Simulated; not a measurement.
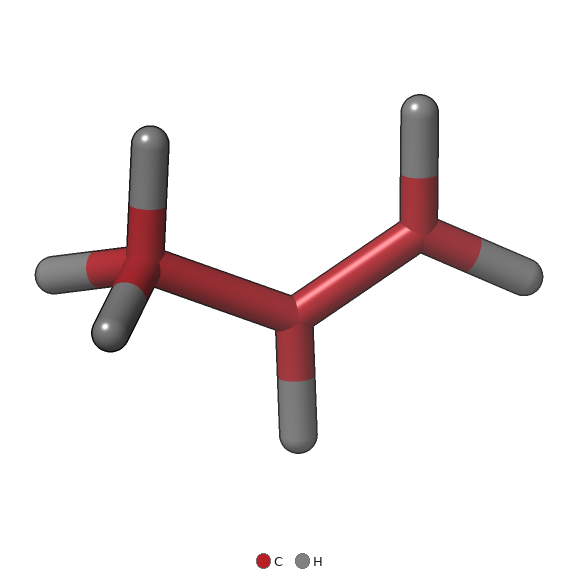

The geometry was computed by an optimisation with PBE0-D4/def2-TZVP. Properties computed with RKS PBE0-D4/def2-TZVP.

### What is the dispersion correction?

−9.1 kJ/mol.

### Give the harmonic zero-point energy at this level.

209.3 kJ/mol.

### What is the dipole moment?

0.42 D.

Timing: the PBE0-D4/def2-TZVP vibrational analysis behind this (9 atoms in its input) needed 30 s (wall time) on 4 threads (processor not recorded). The program was a development build.
